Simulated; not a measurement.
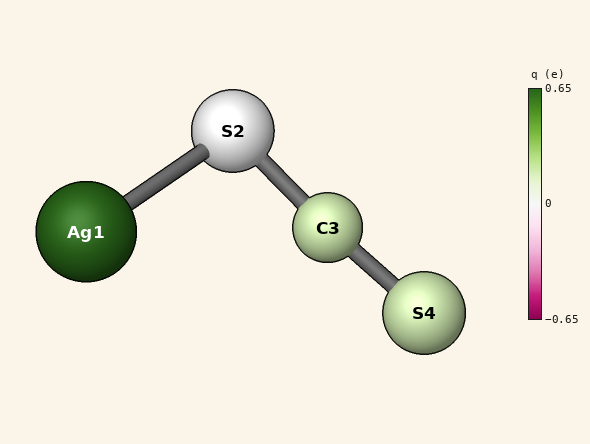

Atoms are coloured by their Mulliken charges. The species has charge +1 and is a spin singlet. The computed structure is the end point of a PBE0-D4/def2-TZVP optimisation. Level of theory: RKS PBE0-D4/def2-TZVP, core potentials on Ag.

List the Mulliken charges.

| atom | value (e) |
| --- | --- |
| Ag1 | 0.64 |
| S2 | 0.00 |
| C3 | 0.19 |
| S4 | 0.18 |

Mulliken values depend strongly on the basis set and can even reverse the polarity of a bond.

A run of the PBE0-D4/def2-TZVP vibrational analysis behind this (4 atoms in its input) took 23 s on 4 threads of Arm Neoverse V1. The host was shared, and the program was a development build.
